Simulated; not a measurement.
# Structure: WGe₂As₄ monolayer

WGe₂As₄ monolayer; a = 3.636 Å in the plane. The picture shows the structure after relaxing cell and atoms with PBE with D3(BJ) dispersion.

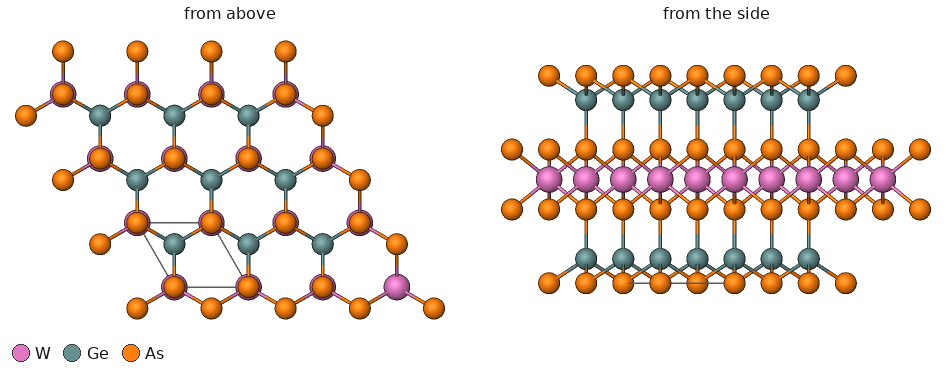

From bottom to top the planes hold As, Ge, As, W, As, Ge, As, and the layer measures 10.17 Å from the lowest to the highest nuclei. Around each W lie six As, at the corners of a trigonal prism, 2.56 Å away. Seen from above, the lower neighbours of W hide right under the upper ones, as in any trigonal prism that stands upright.

The run (cell relaxation, PBE-D3(BJ), Ge2As4W, 7 atoms, k-mesh 12×12×1, cutoff 420 eV) took 79 s on 4 threads of Intel Xeon Platinum 8488C (Sapphire Rapids), shared host.
